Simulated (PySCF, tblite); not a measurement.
# C2H9B3S2: geometry, infrared bands and NMR shifts

What infrared bands and NMR shifts should C2H9B3S2 (`BB(BSC)SC`) show?

Computed with tblite 0.8.0 and PySCF 2.14.0, with density-fitted response routines of our own, on a single molecule in the gas phase. Atoms count from 0, in the outputs and in this text.

**1. The molecule as given**

16 atoms, charge 0, multiplicity 1; geometry from: force field or distance geometry start.

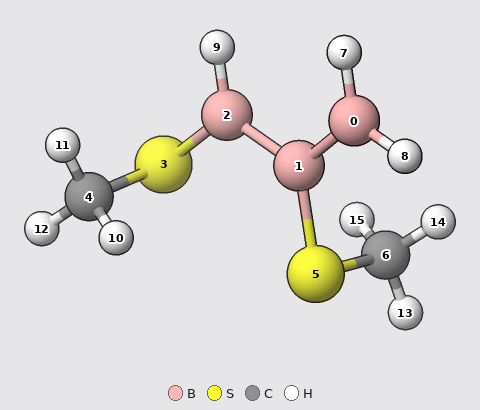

As it starts; boron pink, sulfur yellow, carbon grey, hydrogen white, atoms numbered.

**2. Optimising the geometry with GFN2-xTB**

The job: settings as JSON, then the geometry in Å.

```
{"job": {"kind": "relax", "xc": "GFN2-xTB", "basis": "xTB"}, "charge": 0, "multiplicity": 1}
B     -1.308100     2.188200    -0.229100
B     -0.518200     0.745700    -0.261400
B      0.632400     0.402800     0.916800
S      1.542200    -1.234800     0.912600
C      2.898800    -0.644100    -0.125200
S     -0.884100    -0.505800    -1.625800
C     -2.185600    -1.356200    -0.692100
H     -1.085700     2.987300     0.623600
H     -2.117400     2.428500    -1.056300
H      0.850900     1.202700     1.757800
H      2.504200    -0.326000    -1.123100
H      3.417400     0.203600     0.359100
H      3.621900    -1.464400    -0.276900
H     -2.587600    -2.185400    -1.311200
H     -3.013900    -0.646400    -0.446600
H     -1.774600    -1.786800     0.260600
```

The run is started by

```
> OMP_NUM_THREADS=1 python probes_run.py task.json out
```

The driver reads the jobs from task.json and runs them one after another.

The log of the run:

```text
step      E/eV     max force
  0    -516.07472    1.141
  1    -516.17572    0.868
  2    -516.26426    0.837
  3    -516.31308    0.768
  4    -516.44743    0.580
  5    -516.46505    0.435
  6    -516.48688    0.297
  7    -516.50241    0.368
  8    -516.53101    0.570
  9    -516.56979    0.810
 10    -516.62522    0.897
 11    -516.68731    0.791
 12    -516.75463    0.710
 13    -516.83033    0.970
 14    -516.95045    1.217
 15    -517.05192    1.134
 16    -517.09787    1.122
 17    -517.19481    0.885
 18    -517.25350    0.693
 19    -517.42800    0.805
 20    -517.49220    0.862
 21    -517.57118    0.622
 22    -517.61856    0.658
 23    -517.67052    0.909
 24    -517.72117    0.587
 25    -517.76961    0.637
 26    -517.80298    0.456
 27    -517.82589    0.567
 28    -517.86646    0.569
 29    -517.90332    0.549
 30    -517.93584    0.581
 31    -517.96115    0.597
 32    -517.99259    0.484
 33    -518.02348    0.310
 34    -518.04080    0.327
 35    -518.05896    0.389
 36    -518.08097    0.371
 37    -518.10524    0.349
 38    -518.12466    0.396
 39    -518.13691    0.352
 40    -518.14775    0.289
 41    -518.16099    0.280
 42    -518.17061    0.303
 43    -518.18022    0.269
 44    -518.18906    0.283
 45    -518.19888    0.287
 46    -518.20857    0.318
 47    -518.21601    0.203
 48    -518.22136    0.174
 49    -518.22512    0.202
 50    -518.22893    0.166
 51    -518.23266    0.137
 52    -518.23551    0.107
 53    -518.23761    0.107
 54    -518.23962    0.148
 55    -518.24239    0.165
 56    -518.24606    0.168
 57    -518.24999    0.170
 58    -518.25401    0.210
 59    -518.25867    0.209
 60    -518.26449    0.168
 61    -518.26994    0.167
 62    -518.27356    0.153
 63    -518.27552    0.149
 64    -518.27703    0.081
 65    -518.27837    0.070
 66    -518.28008    0.115
 67    -518.28240    0.156
 68    -518.28463    0.124
 69    -518.28668    0.122
 70    -518.28912    0.118
 71    -518.29226    0.154
 72    -518.29650    0.213
 73    -518.30127    0.145
 74    -518.30518    0.130
 75    -518.30846    0.162
 76    -518.31189    0.159
 77    -518.31478    0.119
 78    -518.31692    0.121
 79    -518.31836    0.121
 80    -518.31951    0.096
 81    -518.32044    0.065
 82    -518.32127    0.063
 83    -518.32208    0.072
 84    -518.32308    0.092
 85    -518.32420    0.078
 86    -518.32547    0.090
 87    -518.32696    0.092
 88    -518.32869    0.104
 89    -518.33023    0.083
 90    -518.33143    0.095
 91    -518.33231    0.110
 92    -518.33377    0.153
 93    -518.33586    0.147
 94    -518.33848    0.113
 95    -518.33984    0.093
 96    -518.34154    0.086
 97    -518.34304    0.109
 98    -518.34451    0.087
 99    -518.34547    0.062
100    -518.34591    0.044
101    -518.34615    0.042
102    -518.34647    0.039
103    -518.34680    0.036
104    -518.34714    0.037
105    -518.34748    0.042
106    -518.34793    0.055
107    -518.34860    0.064
108    -518.34968    0.096
109    -518.35132    0.113
110    -518.35345    0.120
111    -518.35577    0.107
112    -518.35773    0.092
113    -518.35904    0.099
114    -518.35974    0.097
115    -518.36062    0.060
116    -518.36142    0.044
117    -518.36235    0.062
118    -518.36335    0.077
119    -518.36420    0.077
120    -518.36520    0.079
121    -518.36617    0.073
122    -518.36763    0.103
123    -518.36910    0.122
124    -518.37057    0.121
125    -518.37167    0.071
126    -518.37244    0.068
127    -518.37284    0.050
128    -518.37330    0.038
129    -518.37353    0.037
130    -518.37364    0.028
131    -518.37373    0.026
132    -518.37380    0.028
133    -518.37389    0.025
134    -518.37410    0.025
135    -518.37462    0.039
136    -518.37530    0.052
137    -518.37617    0.060
138    -518.37704    0.060
139    -518.37763    0.071
140    -518.37782    0.099
141    -518.37836    0.037
142    -518.37851    0.026
143    -518.37866    0.017
144    -518.37875    0.016
145    -518.37885    0.019
146    -518.37893    0.024
147    -518.37903    0.027
148    -518.37911    0.022
149    -518.37920    0.023
150    -518.37930    0.024
151    -518.37942    0.028
152    -518.37956    0.034
153    -518.37975    0.040
154    -518.38003    0.051
155    -518.38050    0.070
156    -518.38130    0.097
157    -518.38242    0.097
158    -518.38315    0.137
159    -518.38432    0.121
160    -518.38493    0.052
161    -518.38570    0.048
162    -518.38607    0.085
163    -518.38631    0.066
164    -518.38663    0.038
165    -518.38687    0.039
166    -518.38726    0.050
167    -518.38807    0.064
168    -518.38918    0.072
169    -518.39064    0.111
170    -518.38992    0.211
171    -518.39259    0.109
172    -518.39326    0.090
173    -518.39393    0.038
174    -518.39440    0.082
175    -518.39480    0.047
176    -518.39506    0.035
177    -518.39553    0.041
178    -518.39575    0.039
179    -518.39603    0.052
180    -518.39626    0.035
181    -518.39644    0.035
182    -518.39658    0.031
183    -518.39671    0.033
184    -518.39679    0.030
185    -518.39694    0.025
186    -518.39708    0.026
187    -518.39722    0.030
188    -518.39739    0.030
189    -518.39754    0.025
190    -518.39761    0.032
191    -518.39773    0.024
192    -518.39781    0.015
193    -518.39789    0.013
194    -518.39791    0.009
```

Step by step: (not every step is listed)

| step | energy from step 0 (eV) | largest force (eV/Å) |
| --- | --- | --- |
| 0 | 0.0000 | 1.1407 |
| 1 | -0.1010 | 0.8681 |
| 2 | -0.1895 | 0.8369 |
| 3 | -0.2384 | 0.7683 |
| 4 | -0.3727 | 0.5804 |
| 5 | -0.3903 | 0.4355 |
| 6 | -0.4122 | 0.2965 |
| 7 | -0.4277 | 0.3682 |
| 8 | -0.4563 | 0.5698 |
| 26 | -1.7283 | 0.4562 |
| 44 | -2.1143 | 0.2826 |
| 62 | -2.1988 | 0.1529 |
| 80 | -2.2448 | 0.0956 |
| 98 | -2.2698 | 0.0872 |
| 116 | -2.2867 | 0.0437 |
| 134 | -2.2994 | 0.0253 |
| 152 | -2.3048 | 0.0341 |
| 170 | -2.3152 | 0.2114 |
| 188 | -2.3227 | 0.0302 |
| 189 | -2.3228 | 0.0249 |
| 190 | -2.3229 | 0.0318 |
| 191 | -2.3230 | 0.0237 |
| 192 | -2.3231 | 0.0153 |
| 193 | -2.3232 | 0.0127 |
| 194 | -2.3232 | 0.0094 |

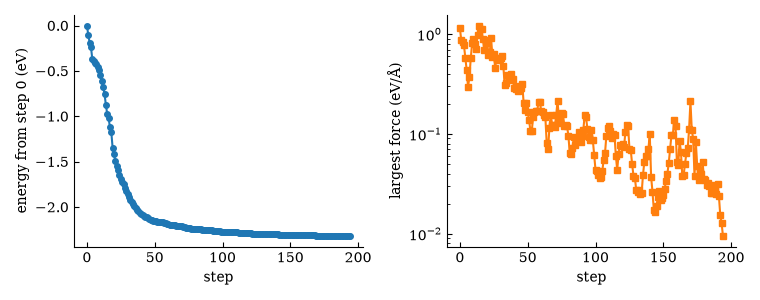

Energy and force, step by step.

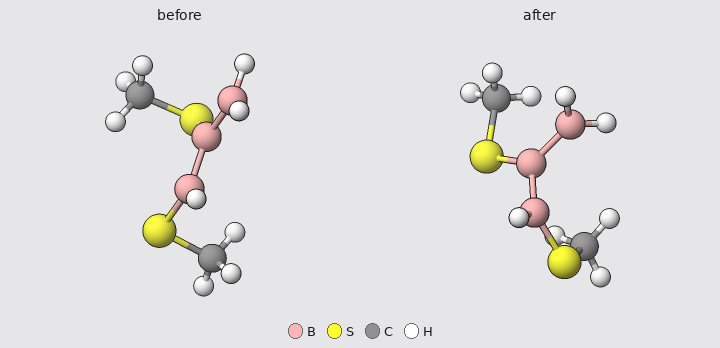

Before and after, at one scale.

Close pairs (by a distance rule), those that changed most:

| bond | before (Å) | after (Å) | change (Å) |
| --- | --- | --- | --- |
| B2–S3 | 1.873 | 1.763 | -0.111 |
| B1–S5 | 1.887 | 1.779 | -0.108 |
| C6–H15 | 1.123 | 1.085 | -0.038 |
| C4–H10 | 1.119 | 1.085 | -0.034 |
| C6–H14 | 1.118 | 1.085 | -0.033 |
| B1–B2 | 1.682 | 1.651 | -0.031 |
| S3–C4 | 1.807 | 1.832 | +0.025 |
| C6–H13 | 1.110 | 1.086 | -0.025 |

The next job starts from the end point, and lists it.

**3. Harmonic vibrations with GFN2-xTB**

The job: settings as JSON, then the geometry in Å.

```
{"job": {"kind": "ir", "xc": "GFN2-xTB", "basis": "xTB"}, "charge": 0, "multiplicity": 1}
B     -1.005765     1.483701    -0.175297
B     -0.350037     0.201598     0.577219
B      0.899439     0.494447     1.615746
S      2.597483     0.453938     1.144728
C      2.572049    -0.097175    -0.602508
S     -0.883207    -1.475817     0.318009
C     -2.260100    -1.328824    -0.884593
H     -1.891253     2.096000     0.292771
H     -0.605913     1.896665    -1.200584
H      0.755889     0.821290     2.734757
H      2.088821     0.660235    -1.211197
H      3.603045    -0.225481    -0.914743
H      2.039692    -1.039992    -0.674465
H     -2.604384    -2.334903    -1.102991
H     -1.901454    -0.851069    -1.790454
H     -3.061903    -0.745670    -0.443516
```

The log of the run:

```text
mode    cm-1     km/mol
  1      53.0      1.05
  2      68.1      0.36
  3      85.5      1.50
  4     101.7      0.48
  5     117.8      0.03
  6     126.2      0.97
  7     138.7      3.89
  8     225.2      2.12
  9     244.8      2.04
 10     284.5      1.90
 11     290.2      1.13
 12     382.8      2.14
 13     546.2      4.37
 14     660.1     37.91
 15     672.5     15.26
 16     704.7     15.43
 17     706.1     14.37
 18     739.6    111.99
 19     795.4      6.92
 20     909.1      2.53
 21     933.6      1.33
 22     938.8      1.76
 23     950.4     29.16
 24     951.1      6.74
 25     979.9     13.78
 26    1033.9     76.95
 27    1178.9     33.02
 28    1314.5      2.66
 29    1316.9      0.49
 30    1449.0      6.46
 31    1450.7      6.08
 32    1455.9      7.49
 33    1456.0      7.03
 34    2593.7    113.84
 35    2609.3     53.99
 36    2615.9    162.98
 37    3039.0      1.65
 38    3039.5      2.98
 39    3046.3      9.72
 40    3047.6      7.45
 41    3055.0      5.34
 42    3062.1      4.45
```

Which atoms move in the most intense modes:

| cm⁻¹ | km/mol | atoms |
| --- | --- | --- |
| 660 | 37.9 | H9 29 %, B1 17 %, B2 14 %, H8 13 % |
| 740 | 112.0 | H7 21 %, H8 20 %, B0 20 %, B2 12 % |
| 950 | 29.2 | H11 37 %, H12 13 %, H10 13 %, C4 12 % |
| 1034 | 77.0 | B2 39 %, H9 36 % |
| 1179 | 33.0 | H8 43 %, H7 42 %, B0 14 % |
| 2594 | 113.8 | H8 81 %, H7 13 % |
| 2609 | 54.0 | H9 84 % |
| 2616 | 163.0 | H7 74 % |

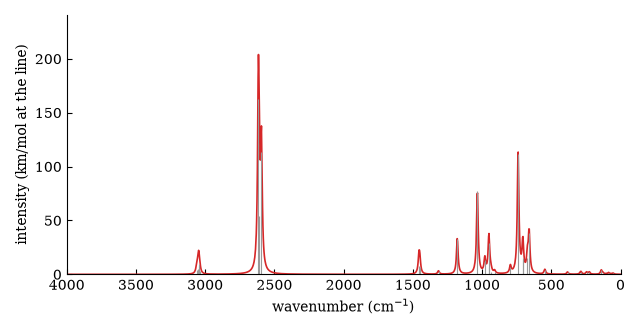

The infrared spectrum from these modes, unscaled. Lines are broadened to a width of 14 cm⁻¹ (Lorentzian).

**4. Nuclear shieldings: PBE0/pcSseg-1**

Settings changed since step 3:

```diff
@@ -1,2 +1,2 @@
-{"job": {"kind": "ir", "xc": "GFN2-xTB", "basis": "xTB"}, "charge": 0, "multiplicity": 1}
+{"job": {"kind": "nmr", "xc": "PBE0", "basis": "pcSseg-1"}, "charge": 0, "multiplicity": 1}
 B     -1.005765     1.483701    -0.175297
```

Method: GIAO PBE0/pcSseg-1 NMR shielding, non-relativistic, gas phase.

The log of the run:

```text
coarse grid: 14264 points
cycle   1  E = -951.9479058146  dE =  4.731e-01  |g| = 2.849e-01  |ddm| = 3.662e+00
cycle   2  E = -951.9535064972  dE = -5.601e-03  |g| = 2.607e-01  |ddm| = 7.149e-01
cycle   3  E = -951.9738984256  dE = -2.039e-02  |g| = 7.622e-02  |ddm| = 4.194e-01
cycle   4  E = -951.9756234445  dE = -1.725e-03  |g| = 2.182e-02  |ddm| = 1.306e-01
cycle   5  E = -951.9757379994  dE = -1.146e-04  |g| = 5.939e-03  |ddm| = 2.677e-02
cycle   6  E = -951.9757472909  dE = -9.291e-06  |g| = 2.058e-03  |ddm| = 9.623e-03
final grid: 127880 points
cycle   7  E = -952.0176780628  dE = -4.280e-05  |g| = 1.136e-02  |ddm| = 4.345e-02
cycle   8  E = -952.0176529993  dE =  2.506e-05  |g| = 1.488e-02  |ddm| = 2.454e-02
cycle   9  E = -952.0177108907  dE = -5.789e-05  |g| = 8.069e-04  |ddm| = 1.637e-02
cycle  10  E = -952.0177110711  dE = -1.805e-07  |g| = 3.186e-04  |ddm| = 1.661e-03
cycle  11  E = -952.0177111002  dE = -2.907e-08  |g| = 7.942e-05  |ddm| = 4.614e-04
cycle  12  E = -952.0177111022  dE = -1.961e-09  |g| = 2.666e-05  |ddm| = 1.539e-04
cycle  13  E = -952.0177111024  dE = -2.256e-10  |g| = 6.088e-06  |ddm| = 4.077e-05
converged SCF energy = -952.0177111024

GIAO shielding tensors (ppm)
atom      isotropic    diamagn.    paramagn.     s11        s22        s33       span
  0 B       -2.396     195.385    -197.780   -129.233    -18.378    140.424    269.658
  1 B        5.743     201.636    -195.893    -68.447    -21.330    107.006    175.452
  2 B       26.014     193.531    -167.517    -55.239      6.165    127.117    182.355
  3 S      372.939    1057.152    -684.214     68.757    457.044    593.016    524.259
  4 C      165.556     252.686     -87.130    152.768    158.180    185.720     32.952
  5 S      435.870    1059.433    -623.563    269.407    504.315    533.888    264.481
  6 C      163.063     252.961     -89.899    145.776    153.243    190.168     44.392
  7 H       21.683      30.123      -8.440      9.878     25.657     29.514     19.636
  8 H       21.703      30.351      -8.648      8.671     26.983     29.455     20.784
  9 H       23.619      28.791      -5.172     18.052     26.254     26.552      8.500
 10 H       29.219      32.175      -2.956     25.495     26.741     35.421      9.926
 11 H       29.568      28.923       0.645     24.638     27.464     36.600     11.962
 12 H       28.741      32.284      -3.543     23.521     28.107     34.595     11.074
 13 H       29.664      29.263       0.401     25.195     26.944     36.854     11.659
 14 H       29.588      31.721      -2.132     24.536     28.990     35.239     10.702
 15 H       29.453      30.302      -0.849     24.613     28.181     35.565     10.953
```

Wall time 44 s (1 thread of Arm Neoverse N1, shared host); peak memory 0.81 GiB.

The references, computed at this level on geometries of the same kind, shield at (ppm): ¹H TMS 31.72, ¹³C TMS 186.9, ¹¹B BF3·OEt2 100.1, ³³S CS2 504. Their shielding less the atom's gives the shift. The references are single molecules in the gas phase. Atoms listed in one row are averaged.

| atoms | environment | σ (ppm) | δ (ppm) | δ scaled to CDCl3 |
| --- | --- | --- | --- | --- |
| C6 | methyl carbon bonded to S | 163.1 | 23.9 | 17.0 |
| C4 | methyl carbon bonded to S | 165.6 | 21.4 | 14.5 |
| H7, H8 | hydrogen on a boron bonded to B | 21.69 | 10.02 | – |
| H9 | hydrogen on a boron bonded to B, S | 23.62 | 8.10 | – |
| H10, H11, H12 | hydrogen on a methyl carbon bonded to S | 29.18 | 2.54 | 2.50 |
| H13, H14, H15 | hydrogen on a methyl carbon bonded to S | 29.57 | 2.15 | 2.13 |
| B0 | boron bonded to B, 2 H | -2.4 | 102.5 | – |
| B1 | boron bonded to 2 B, S | 5.7 | 94.3 | – |
| B2 | boron bonded to B, S, H | 26.0 | 74.1 | – |
| S3 | sulfur bonded to C, B | 373 | 131 | – |
| S5 | sulfur bonded to C, B | 436 | 68 | – |

The scaled column applies a straight-line fit of computed shieldings to shifts measured in CDCl3, with any fitted terms for Cl, Br or S neighbours (root-mean-square error 0.16 ppm for H, 1.9 ppm for C).

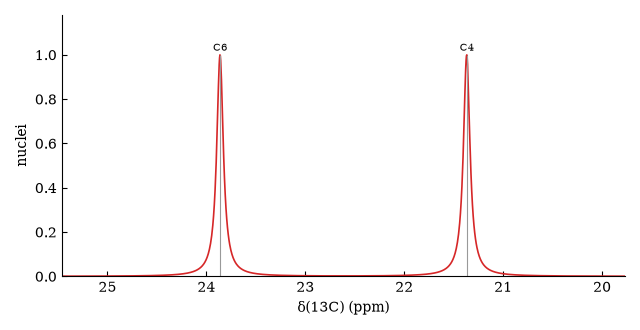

¹³C lines at the computed shifts, without couplings. Lines are broadened to a width of 0.08 ppm (Lorentzian).

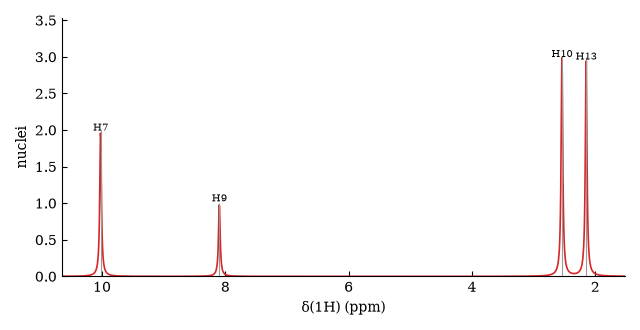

¹H lines at the computed shifts, without couplings. Lines are broadened to a width of 0.03 ppm (Lorentzian).

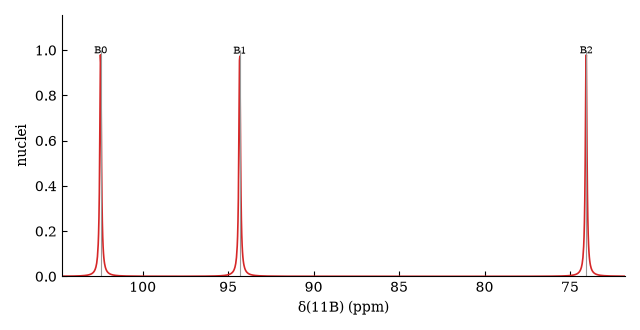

¹¹B lines at the computed shifts, without couplings. Lines are broadened to a width of 0.11 ppm (Lorentzian).

Charges from the same density, by scheme (e):

| atoms | Mulliken | IAO | Hirshfeld | ESP fit |
| --- | --- | --- | --- | --- |
| B0 | 0.03 | -0.07 | 0.08 | 0.31 |
| B1 | -0.19 | -0.20 | -0.02 | -0.09 |
| B2 | 0.04 | -0.17 | 0.01 | 0.15 |
| S3 | -0.11 | 0.18 | 0.01 | -0.19 |
| C4 | -0.40 | -0.51 | -0.12 | -0.17 |
| S5 | -0.12 | 0.17 | 0.02 | -0.11 |
| C6 | -0.39 | -0.51 | -0.11 | -0.42 |

ESP fit charges:

B0 0.31; B1 -0.09; B2 0.15; S3 -0.19; C4 -0.17; S5 -0.11; C6 -0.42; H7 -0.12; H8 -0.11; H9 -0.05; H10 0.09; H11 0.13; H12 0.09; H13 0.19; H14 0.15; H15 0.16

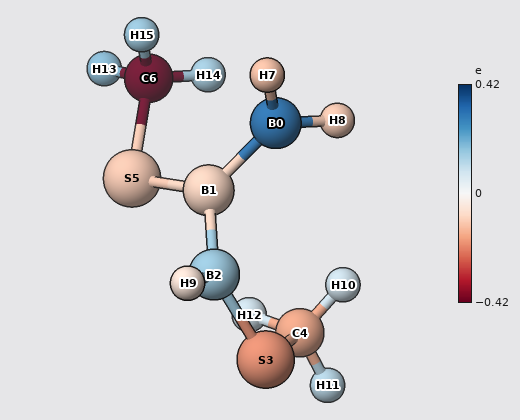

ESP fit charges, as colours on the atoms.

Mayer bond orders: B0–B1 1.02, B1–B2 0.98, B2–S3 1.34, S3–C4 0.99, B1–S5 1.31, S5–C6 0.99.

**5. Summary of results**

| quantity | value |
| --- | --- |
| strongest single infrared mode (GFN2-xTB) | 2616 cm⁻¹, 163 km/mol |
| zero-point energy (GFN2-xTB) | 70.6 kcal/mol |
| ¹³C shifts against TMS (PBE0/pcSseg-1) | 23.9, 21.4 ppm |
| ¹H shifts against TMS (PBE0/pcSseg-1, means over atoms taken as alike) | 10.02, 8.10, 2.54, 2.15 ppm |
| ¹¹B shifts against BF3·OEt2 (PBE0/pcSseg-1) | 102.5, 94.3, 74.1 ppm |
| ³³S shifts against CS2 (PBE0/pcSseg-1) | 131, 68 ppm |

In words: Over 194 steps the energy fell by 2.323 eV; of the close pairs, B2–S3 changed most, 1.873 to 1.763 Å. No mode is imaginary among the 42: a minimum at this level. The strongest single mode, at 2616 cm⁻¹, moves mainly H7. Unscaled tight-binding wavenumbers are off by several per cent, some by more. Its intensities can rank the bands wrongly. At PBE0/pcSseg-1: The largest span, 524 ppm, is at S3, where the paramagnetic term is -684 ppm.
